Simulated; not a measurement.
Run report: HfH3ClO2F2, molecular dynamics (part 1 of 3)

- system: HfH3ClO2F2
- method: RKS BHLYP-D4/def2-SVP

It belongs to a series of runs on one base structure; here: dynamics from the highest image of the converged band.

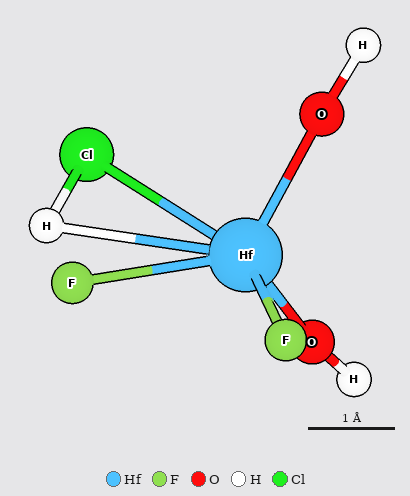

Fig. 1: The input geometry (ball-and-stick view, seen at a tilt). Sticks mark near contacts. Bond lengths as drawn: Cl–H 1.50 Å, Cl–Hf 2.73 Å, F–Hf 1.91 to 2.11 Å, Hf–O 1.90 Å, H–Hf 2.40 Å and H–O 0.95 Å.

### Input
```yaml
crystal:
  periodic: [false, false, false]
  atoms:
    - { symbol: Hf, position_ang: [0.082458, 0.085324, 0.134518] }
    - { symbol: F, position_ang: [0.051576, 0.138511, 2.243014] }
    - { symbol: O, position_ang: [1.616929, -0.411323, -0.877128] }
    - { symbol: H, position_ang: [2.357357, -0.605964, -1.435182] }
    - { symbol: O, position_ang: [-1.107769, 1.218609, -0.824621] }
    - { symbol: H, position_ang: [-1.642894, 1.745728, -1.402259] }
    - { symbol: F, position_ang: [-0.880766, -1.562915, 0.214752] }
    - { symbol: Cl, position_ang: [1.402072, 2.152042, 1.343913] }
    - { symbol: H, position_ang: [0.704236, 1.142288, 2.201293] }
basis:
  gaussian: { orbitals: def2-SVP }
hamiltonian:
  xc: { name: BHLYP }
  dispersion: d4
md:
  timestep: 0.5
  n_steps: 200
  ensemble: nve
  temperature: 100.0
  initial_velocities: maxwell_boltzmann
  seed: 2620
```

Machine: 4 threads of Arm Neoverse V2, 24 GiB of memory available, shared host.

Command:
```bash
dft run input.yaml --threads 4 --pin off --max-ram 5120MiB --backend cpu --events-out ev --progress --plain --runs-dir out
```

### The program's output
```
Engine: dft, aarch64-unknown-linux-gnu
Functional definition: BHLYP
  parameter a = 0.5
  exchange = (1 - a)*b88_x + a*exact_x
  correlation = lyp_c
1230 factors; integrals over basis functions are off by at most 4.1e-4 eV
mean field evaluation 1: about -23385.5588 eV, gradient 7.8e1 eV
mean field evaluation 2: about -23373.4531 eV, gradient 1.1e2 eV
mean field evaluation 4: about -23395.8782 eV, gradient 2.8e0 eV
mean field evaluation 8: about -23395.9882 eV, gradient 1.2e-1 eV
mean field evaluation 16: about -23395.9882 eV, gradient 1.3e-4 eV
mean field -23395.98822020 eV, -859.7867087220 hartree, gradient 3.0e-5 eV, S^2 0.000000; 0 other end points of the search recorded, 0 dependent functions left out
the calculation of the forces begins
reference -23395.98844376 eV, -859.7867169375 hartree; 33, 33 occupied and 88, 88 virtual orbitals, 1230 factors
md step     0: t =     0.00 fs  T =   100.0 K  F+E_penalty+E_count = -23396.24547201 eV  E_kin = 0.090482 eV  conserved = -23396.15499001 eV  (29 SCF iters)
these checks for a lower state are left out or cut short: starts, cluster_reference, orbital_swaps, neighbouring_geometries, increment
1230 factors; integrals over basis functions are off by at most 4.1e-4 eV
mean field -23395.98785648 eV, -859.7866953556 hartree, gradient 2.8e-5 eV, S^2 0.000000; 0 other end points of the search recorded, 0 dependent functions left out
the calculation of the forces begins
reference -23395.98808005 eV, -859.7867035717 hartree; 33, 33 occupied and 88, 88 virtual orbitals, 1230 factors
md step     1: t =     0.50 fs  T =    99.5 K  F+E_penalty+E_count = -23396.24502073 eV  E_kin = 0.090040 eV  conserved = -23396.15498055 eV  (34 SCF iters, 3 dispersion substeps)
[... from here on the SCF iterations and repeated set-up lines of each step are left out, up to the last step ...]
md step     2: t =     1.00 fs  T =    98.1 K  F+E_penalty+E_count = -23396.24367688 eV  E_kin = 0.088725 eV  conserved = -23396.15495179 eV  (34 SCF iters, 3 dispersion substeps)
md step     3: t =     1.50 fs  T =    96.1 K  F+E_penalty+E_count = -23396.24189611 eV  E_kin = 0.086976 eV  conserved = -23396.15491999 eV  (34 SCF iters, 3 dispersion substeps)
md step     4: t =     2.00 fs  T =    94.2 K  F+E_penalty+E_count = -23396.24018001 eV  E_kin = 0.085278 eV  conserved = -23396.15490159 eV  (34 SCF iters, 3 dispersion substeps)
md step     5: t =     2.50 fs  T =    92.7 K  F+E_penalty+E_count = -23396.23881775 eV  E_kin = 0.083912 eV  conserved = -23396.15490546 eV  (34 SCF iters, 3 dispersion substeps)
md step     6: t =     3.00 fs  T =    91.5 K  F+E_penalty+E_count = -23396.23774871 eV  E_kin = 0.082820 eV  conserved = -23396.15492855 eV  (35 SCF iters, 3 dispersion substeps)
md step     7: t =     3.50 fs  T =    90.2 K  F+E_penalty+E_count = -23396.23660950 eV  E_kin = 0.081652 eV  conserved = -23396.15495756 eV  (35 SCF iters, 3 dispersion substeps)
md step     8: t =     4.00 fs  T =    88.4 K  F+E_penalty+E_count = -23396.23494267 eV  E_kin = 0.079968 eV  conserved = -23396.15497506 eV  (35 SCF iters, 3 dispersion substeps)
md step     9: t =     4.50 fs  T =    85.7 K  F+E_penalty+E_count = -23396.23246823 eV  E_kin = 0.077499 eV  conserved = -23396.15496874 eV  (35 SCF iters, 3 dispersion substeps)
md step    10: t =     5.00 fs  T =    82.2 K  F+E_penalty+E_count = -23396.22927339 eV  E_kin = 0.074334 eV  conserved = -23396.15493942 eV  (35 SCF iters, 3 dispersion substeps)
md step    11: t =     5.50 fs  T =    78.4 K  F+E_penalty+E_count = -23396.22579817 eV  E_kin = 0.070896 eV  conserved = -23396.15490234 eV  (35 SCF iters, 3 dispersion substeps)
md step    12: t =     6.00 fs  T =    74.8 K  F+E_penalty+E_count = -23396.22260173 eV  E_kin = 0.067723 eV  conserved = -23396.15487887 eV  (35 SCF iters, 3 dispersion substeps)
md step    13: t =     6.50 fs  T =    72.0 K  F+E_penalty+E_count = -23396.22003950 eV  E_kin = 0.065157 eV  conserved = -23396.15488227 eV  (35 SCF iters, 3 dispersion substeps)
md step    14: t =     7.00 fs  T =    69.8 K  F+E_penalty+E_count = -23396.21806238 eV  E_kin = 0.063154 eV  conserved = -23396.15490805 eV  (35 SCF iters, 3 dispersion substeps)
md step    15: t =     7.50 fs  T =    67.8 K  F+E_penalty+E_count = -23396.21627822 eV  E_kin = 0.061339 eV  conserved = -23396.15493882 eV  (35 SCF iters, 3 dispersion substeps)
md step    16: t =     8.00 fs  T =    65.5 K  F+E_penalty+E_count = -23396.21422539 eV  E_kin = 0.059271 eV  conserved = -23396.15495415 eV  (30 SCF iters, 3 dispersion substeps)
md step    17: t =     8.50 fs  T =    62.7 K  F+E_penalty+E_count = -23396.21167801 eV  E_kin = 0.056733 eV  conserved = -23396.15494492 eV  (26 SCF iters, 3 dispersion substeps)
md step    18: t =     9.00 fs  T =    59.5 K  F+E_penalty+E_count = -23396.20878678 eV  E_kin = 0.053870 eV  conserved = -23396.15491685 eV  (26 SCF iters, 3 dispersion substeps)
md step    19: t =     9.50 fs  T =    56.5 K  F+E_penalty+E_count = -23396.20599287 eV  E_kin = 0.051107 eV  conserved = -23396.15488558 eV  (26 SCF iters, 3 dispersion substeps)
md step    20: t =    10.00 fs  T =    54.1 K  F+E_penalty+E_count = -23396.20378642 eV  E_kin = 0.048919 eV  conserved = -23396.15486754 eV  (26 SCF iters, 3 dispersion substeps)
md step    21: t =    10.50 fs  T =    52.6 K  F+E_penalty+E_count = -23396.20245038 eV  E_kin = 0.047579 eV  conserved = -23396.15487181 eV  (25 SCF iters, 3 dispersion substeps)
md step    22: t =    11.00 fs  T =    52.0 K  F+E_penalty+E_count = -23396.20191787 eV  E_kin = 0.047022 eV  conserved = -23396.15489613 eV  (25 SCF iters, 3 dispersion substeps)
md step    23: t =    11.50 fs  T =    51.8 K  F+E_penalty+E_count = -23396.20180813 eV  E_kin = 0.046880 eV  conserved = -23396.15492785 eV  (26 SCF iters, 3 dispersion substeps)
md step    24: t =    12.00 fs  T =    51.6 K  F+E_penalty+E_count = -23396.20162533 eV  E_kin = 0.046676 eV  conserved = -23396.15494970 eV  (26 SCF iters, 3 dispersion substeps)
md step    25: t =    12.50 fs  T =    50.9 K  F+E_penalty+E_count = -23396.20102760 eV  E_kin = 0.046079 eV  conserved = -23396.15494875 eV  (26 SCF iters, 3 dispersion substeps)
md step    26: t =    13.00 fs  T =    49.8 K  F+E_penalty+E_count = -23396.20002555 eV  E_kin = 0.045101 eV  conserved = -23396.15492459 eV  (26 SCF iters, 3 dispersion substeps)
md step    27: t =    13.50 fs  T =    48.7 K  F+E_penalty+E_count = -23396.19898576 eV  E_kin = 0.044094 eV  conserved = -23396.15489133 eV  (26 SCF iters, 3 dispersion substeps)
md step    28: t =    14.00 fs  T =    48.1 K  F+E_penalty+E_count = -23396.19841334 eV  E_kin = 0.043543 eV  conserved = -23396.15486996 eV  (25 SCF iters, 3 dispersion substeps)
md step    29: t =    14.50 fs  T =    48.4 K  F+E_penalty+E_count = -23396.19863218 eV  E_kin = 0.043757 eV  conserved = -23396.15487472 eV  (25 SCF iters, 3 dispersion substeps)
md step    30: t =    15.00 fs  T =    49.4 K  F+E_penalty+E_count = -23396.19956902 eV  E_kin = 0.044666 eV  conserved = -23396.15490315 eV  (27 SCF iters, 3 dispersion substeps)
md step    31: t =    15.50 fs  T =    50.7 K  F+E_penalty+E_count = -23396.20079007 eV  E_kin = 0.045852 eV  conserved = -23396.15493789 eV  (27 SCF iters, 3 dispersion substeps)
md step    32: t =    16.00 fs  T =    51.7 K  F+E_penalty+E_count = -23396.20176370 eV  E_kin = 0.046805 eV  conserved = -23396.15495865 eV  (27 SCF iters, 3 dispersion substeps)
md step    33: t =    16.50 fs  T =    52.2 K  F+E_penalty+E_count = -23396.20216971 eV  E_kin = 0.047215 eV  conserved = -23396.15495498 eV  (35 SCF iters, 3 dispersion substeps)
md step    34: t =    17.00 fs  T =    52.1 K  F+E_penalty+E_count = -23396.20206207 eV  E_kin = 0.047131 eV  conserved = -23396.15493121 eV  (35 SCF iters, 3 dispersion substeps)
md step    35: t =    17.50 fs  T =    51.8 K  F+E_penalty+E_count = -23396.20180646 eV  E_kin = 0.046904 eV  conserved = -23396.15490265 eV  (35 SCF iters, 3 dispersion substeps)
md step    36: t =    18.00 fs  T =    51.9 K  F+E_penalty+E_count = -23396.20185023 eV  E_kin = 0.046965 eV  conserved = -23396.15488494 eV  (35 SCF iters, 3 dispersion substeps)
md step    37: t =    18.50 fs  T =    52.6 K  F+E_penalty+E_count = -23396.20246769 eV  E_kin = 0.047579 eV  conserved = -23396.15488854 eV  (35 SCF iters, 3 dispersion substeps)
md step    38: t =    19.00 fs  T =    53.8 K  F+E_penalty+E_count = -23396.20360194 eV  E_kin = 0.048690 eV  conserved = -23396.15491235 eV  (30 SCF iters, 3 dispersion substeps)
md step    39: t =    19.50 fs  T =    55.2 K  F+E_penalty+E_count = -23396.20488293 eV  E_kin = 0.049938 eV  conserved = -23396.15494473 eV  (35 SCF iters, 3 dispersion substeps)
md step    40: t =    20.00 fs  T =    56.2 K  F+E_penalty+E_count = -23396.20581106 eV  E_kin = 0.050843 eV  conserved = -23396.15496841 eV  (35 SCF iters, 3 dispersion substeps)
md step    41: t =    20.50 fs  T =    56.4 K  F+E_penalty+E_count = -23396.20602333 eV  E_kin = 0.051054 eV  conserved = -23396.15496978 eV  (35 SCF iters, 3 dispersion substeps)
md step    42: t =    21.00 fs  T =    55.9 K  F+E_penalty+E_count = -23396.20550293 eV  E_kin = 0.050556 eV  conserved = -23396.15494695 eV  (35 SCF iters, 3 dispersion substeps)
md step    43: t =    21.50 fs  T =    54.9 K  F+E_penalty+E_count = -23396.20460426 eV  E_kin = 0.049691 eV  conserved = -23396.15491279 eV  (35 SCF iters, 3 dispersion substeps)
md step    44: t =    22.00 fs  T =    54.1 K  F+E_penalty+E_count = -23396.20385320 eV  E_kin = 0.048965 eV  conserved = -23396.15488809 eV  (35 SCF iters, 3 dispersion substeps)
md step    45: t =    22.50 fs  T =    53.9 K  F+E_penalty+E_count = -23396.20362783 eV  E_kin = 0.048739 eV  conserved = -23396.15488849 eV  (35 SCF iters, 3 dispersion substeps)
md step    46: t =    23.00 fs  T =    54.2 K  F+E_penalty+E_count = -23396.20392165 eV  E_kin = 0.049008 eV  conserved = -23396.15491341 eV  (35 SCF iters, 3 dispersion substeps)
md step    47: t =    23.50 fs  T =    54.6 K  F+E_penalty+E_count = -23396.20435226 eV  E_kin = 0.049406 eV  conserved = -23396.15494656 eV  (35 SCF iters, 3 dispersion substeps)
md step    48: t =    24.00 fs  T =    54.6 K  F+E_penalty+E_count = -23396.20440858 eV  E_kin = 0.049441 eV  conserved = -23396.15496726 eV  (35 SCF iters, 3 dispersion substeps)
md step    49: t =    24.50 fs  T =    53.9 K  F+E_penalty+E_count = -23396.20376718 eV  E_kin = 0.048804 eV  conserved = -23396.15496364 eV  (35 SCF iters, 3 dispersion substeps)
md step    50: t =    25.00 fs  T =    52.5 K  F+E_penalty+E_count = -23396.20247731 eV  E_kin = 0.047539 eV  conserved = -23396.15493865 eV  (35 SCF iters, 3 dispersion substeps)
md step    51: t =    25.50 fs  T =    50.9 K  F+E_penalty+E_count = -23396.20092000 eV  E_kin = 0.046013 eV  conserved = -23396.15490659 eV  (35 SCF iters, 3 dispersion substeps)
md step    52: t =    26.00 fs  T =    49.4 K  F+E_penalty+E_count = -23396.19958914 eV  E_kin = 0.044705 eV  conserved = -23396.15488448 eV  (35 SCF iters, 3 dispersion substeps)
md step    53: t =    26.50 fs  T =    48.6 K  F+E_penalty+E_count = -23396.19882725 eV  E_kin = 0.043944 eV  conserved = -23396.15488349 eV  (35 SCF iters, 3 dispersion substeps)
md step    54: t =    27.00 fs  T =    48.3 K  F+E_penalty+E_count = -23396.19865133 eV  E_kin = 0.043748 eV  conserved = -23396.15490365 eV  (35 SCF iters, 3 dispersion substeps)
md step    55: t =    27.50 fs  T =    48.4 K  F+E_penalty+E_count = -23396.19875040 eV  E_kin = 0.043816 eV  conserved = -23396.15493420 eV  (35 SCF iters, 3 dispersion substeps)
md step    56: t =    28.00 fs  T =    48.3 K  F+E_penalty+E_count = -23396.19865464 eV  E_kin = 0.043696 eV  conserved = -23396.15495819 eV  (30 SCF iters, 3 dispersion substeps)
md step    57: t =    28.50 fs  T =    47.6 K  F+E_penalty+E_count = -23396.19799891 eV  E_kin = 0.043038 eV  conserved = -23396.15496108 eV  (35 SCF iters, 3 dispersion substeps)
md step    58: t =    29.00 fs  T =    46.2 K  F+E_penalty+E_count = -23396.19674473 eV  E_kin = 0.041805 eV  conserved = -23396.15493938 eV  (35 SCF iters, 3 dispersion substeps)
md step    59: t =    29.50 fs  T =    44.6 K  F+E_penalty+E_count = -23396.19522712 eV  E_kin = 0.040322 eV  conserved = -23396.15490526 eV  (35 SCF iters, 3 dispersion substeps)
md step    60: t =    30.00 fs  T =    43.2 K  F+E_penalty+E_count = -23396.19397123 eV  E_kin = 0.039092 eV  conserved = -23396.15487920 eV  (35 SCF iters, 3 dispersion substeps)
md step    61: t =    30.50 fs  T =    42.5 K  F+E_penalty+E_count = -23396.19337603 eV  E_kin = 0.038498 eV  conserved = -23396.15487787 eV  (35 SCF iters, 3 dispersion substeps)
md step    62: t =    31.00 fs  T =    42.6 K  F+E_penalty+E_count = -23396.19346223 eV  E_kin = 0.038560 eV  conserved = -23396.15490212 eV  (34 SCF iters, 3 dispersion substeps)
md step    63: t =    31.50 fs  T =    43.0 K  F+E_penalty+E_count = -23396.19386009 eV  E_kin = 0.038923 eV  conserved = -23396.15493689 eV  (34 SCF iters, 3 dispersion substeps)
md step    64: t =    32.00 fs  T =    43.2 K  F+E_penalty+E_count = -23396.19404377 eV  E_kin = 0.039084 eV  conserved = -23396.15496002 eV  (34 SCF iters, 3 dispersion substeps)
md step    65: t =    32.50 fs  T =    42.8 K  F+E_penalty+E_count = -23396.19365745 eV  E_kin = 0.038699 eV  conserved = -23396.15495891 eV  (34 SCF iters, 3 dispersion substeps)
md step    66: t =    33.00 fs  T =    41.8 K  F+E_penalty+E_count = -23396.19271650 eV  E_kin = 0.037781 eV  conserved = -23396.15493537 eV  (34 SCF iters, 3 dispersion substeps)
md step    67: t =    33.50 fs  T =    40.5 K  F+E_penalty+E_count = -23396.19158383 eV  E_kin = 0.036681 eV  conserved = -23396.15490331 eV  (34 SCF iters, 3 dispersion substeps)
md step    68: t =    34.00 fs  T =    39.7 K  F+E_penalty+E_count = -23396.19075666 eV  E_kin = 0.035877 eV  conserved = -23396.15488011 eV  (34 SCF iters, 3 dispersion substeps)
md step    69: t =    34.50 fs  T =    39.5 K  F+E_penalty+E_count = -23396.19059631 eV  E_kin = 0.035718 eV  conserved = -23396.15487786 eV  (26 SCF iters, 3 dispersion substeps)
md step    70: t =    35.00 fs  T =    40.1 K  F+E_penalty+E_count = -23396.19113988 eV  E_kin = 0.036243 eV  conserved = -23396.15489735 eV  (26 SCF iters, 3 dispersion substeps)
md step    71: t =    35.50 fs  T =    41.1 K  F+E_penalty+E_count = -23396.19208385 eV  E_kin = 0.037155 eV  conserved = -23396.15492848 eV  (27 SCF iters, 3 dispersion substeps)
md step    72: t =    36.00 fs  T =    42.0 K  F+E_penalty+E_count = -23396.19294368 eV  E_kin = 0.037989 eV  conserved = -23396.15495431 eV  (35 SCF iters, 3 dispersion substeps)
md step    73: t =    36.50 fs  T =    42.4 K  F+E_penalty+E_count = -23396.19331783 eV  E_kin = 0.038358 eV  conserved = -23396.15495969 eV  (35 SCF iters, 3 dispersion substeps)
md step    74: t =    37.00 fs  T =    42.2 K  F+E_penalty+E_count = -23396.19312041 eV  E_kin = 0.038180 eV  conserved = -23396.15494039 eV  (35 SCF iters, 3 dispersion substeps)
md step    75: t =    37.50 fs  T =    41.7 K  F+E_penalty+E_count = -23396.19264355 eV  E_kin = 0.037736 eV  conserved = -23396.15490725 eV  (30 SCF iters, 3 dispersion substeps)
md step    76: t =    38.00 fs  T =    41.5 K  F+E_penalty+E_count = -23396.19238953 eV  E_kin = 0.037509 eV  conserved = -23396.15488093 eV  (25 SCF iters, 3 dispersion substeps)
md step    77: t =    38.50 fs  T =    41.9 K  F+E_penalty+E_count = -23396.19275617 eV  E_kin = 0.037877 eV  conserved = -23396.15487878 eV  (26 SCF iters, 3 dispersion substeps)
md step    78: t =    39.00 fs  T =    43.0 K  F+E_penalty+E_count = -23396.19377506 eV  E_kin = 0.038872 eV  conserved = -23396.15490273 eV  (26 SCF iters, 3 dispersion substeps)
md step    79: t =    39.50 fs  T =    44.4 K  F+E_penalty+E_count = -23396.19508368 eV  E_kin = 0.040146 eV  conserved = -23396.15493774 eV  (26 SCF iters, 3 dispersion substeps)
md step    80: t =    40.00 fs  T =    45.5 K  F+E_penalty+E_count = -23396.19615237 eV  E_kin = 0.041190 eV  conserved = -23396.15496243 eV  (26 SCF iters, 3 dispersion substeps)
md step    81: t =    40.50 fs  T =    46.0 K  F+E_penalty+E_count = -23396.19660935 eV  E_kin = 0.041646 eV  conserved = -23396.15496295 eV  (26 SCF iters, 3 dispersion substeps)
md step    82: t =    41.00 fs  T =    45.9 K  F+E_penalty+E_count = -23396.19645379 eV  E_kin = 0.041513 eV  conserved = -23396.15494040 eV  (26 SCF iters, 3 dispersion substeps)
md step    83: t =    41.50 fs  T =    45.5 K  F+E_penalty+E_count = -23396.19604128 eV  E_kin = 0.041133 eV  conserved = -23396.15490838 eV  (34 SCF iters, 3 dispersion substeps)
md step    84: t =    42.00 fs  T =    45.3 K  F+E_penalty+E_count = -23396.19587439 eV  E_kin = 0.040990 eV  conserved = -23396.15488446 eV  (34 SCF iters, 3 dispersion substeps)
md step    85: t =    42.50 fs  T =    45.8 K  F+E_penalty+E_count = -23396.19632879 eV  E_kin = 0.041448 eV  conserved = -23396.15488106 eV  (34 SCF iters, 3 dispersion substeps)
md step    86: t =    43.00 fs  T =    47.0 K  F+E_penalty+E_count = -23396.19745783 eV  E_kin = 0.042558 eV  conserved = -23396.15489981 eV  (35 SCF iters, 3 dispersion substeps)
```

Time and hardware: the BHLYP-D4/def2-SVP dynamics run behind this (9 atoms in its input) needed 6.8 min on 4 threads of Arm Neoverse V2. The machine was shared, and the program was a development build.
